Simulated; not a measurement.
# Where Br sits on Mo(100)

Br atoms on one face of a Mo(100) slab of five planes, one for every four atoms of the outermost plane. The atoms were relaxed with PBE. Deeper planes are drawn paler.

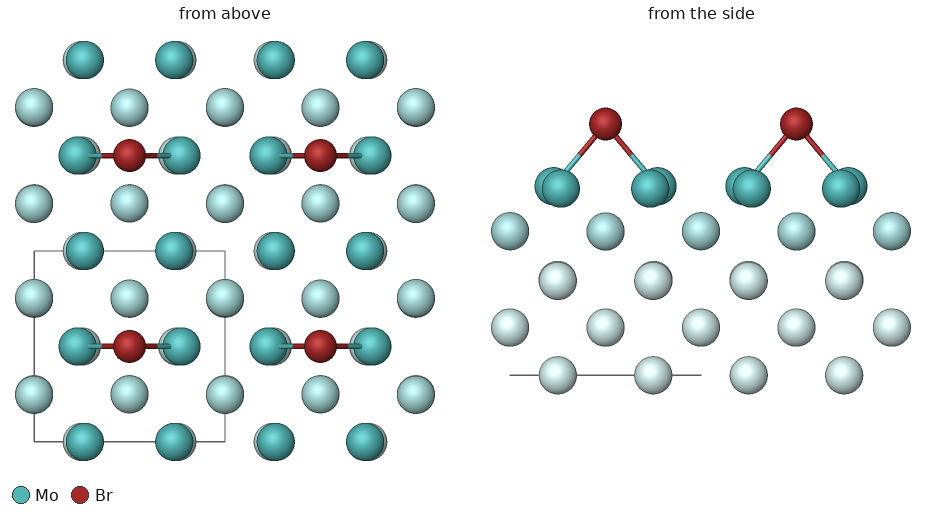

Each Br sits on a bridge between two atoms, 2.09 Å above the outermost plane of Mo, with Br–Mo distances of 2.67 Å. Whether another site would be lower in energy isn't told by this run.

Measured cost: 8 min on 4 threads of Intel Xeon Platinum 8259CL at 2.50GHz (Skylake/Cascade Lake), shared host (relaxation of atoms and DOS, PBE, Mo20Br, 21 atoms, k-mesh 5×5×1, cutoff 420 eV).
